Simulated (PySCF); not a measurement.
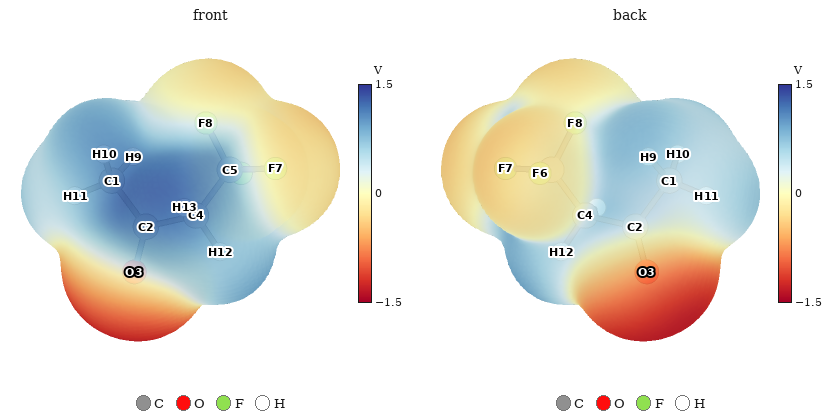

*C4H5F3O. The electrostatic potential painted on the density surface at 0.001 e/bohr³, seen from the front and from behind; the colour scale runs from red (negative) to blue (positive).*

Geometry: PBE0-D3(BJ)/def2-SVP.

These are results of PBE0/pcSseg-1, SCF density, gas phase, non-relativistic in PySCF 2.14.0, not measurements.

```yaml
atoms:
  - { symbol: C, position_ang: [1.4624, 0.4019, 0.7406] }
  - { symbol: C, position_ang: [0.8244, -0.7757, 0.0576] }
  - { symbol: O, position_ang: [1.2856, -1.8869, 0.1193] }
  - { symbol: C, position_ang: [-0.4294, -0.5401, -0.7817] }
  - { symbol: C, position_ang: [-1.4795, 0.3610, -0.1862] }
  - { symbol: F, position_ang: [-1.8044, -0.0180, 1.0546] }
  - { symbol: F, position_ang: [-2.5945, 0.3439, -0.9185] }
  - { symbol: F, position_ang: [-1.0702, 1.6350, -0.1174] }
  - { symbol: H, position_ang: [0.8090, 0.7617, 1.5509] }
  - { symbol: H, position_ang: [1.5950, 1.2440, 0.0452] }
  - { symbol: H, position_ang: [2.4268, 0.0921, 1.1608] }
  - { symbol: H, position_ang: [-0.8807, -1.5203, -0.9831] }
  - { symbol: H, position_ang: [-0.1287, -0.1007, -1.7467] }
```

**Which sites attract a positive test charge, and which a negative one?**

A positive charge is drawn to the negative regions and a negative charge to the positive ones. The most negative region (about −1.3 V) lies over O3, the most positive (about +1.3 V) over C2 and H13. O3 is a likely acceptor of a hydrogen bond.

**What dipole moment does the calculation give?**

Its dipole moment is 1.78 D.

Run time: the PBE0/pcSseg-1 NMR shielding run behind this (13 atoms in its input) needed 18 s on one thread of Arm Neoverse V2, with a peak memory of 0.95 GiB. The host was shared with other jobs.
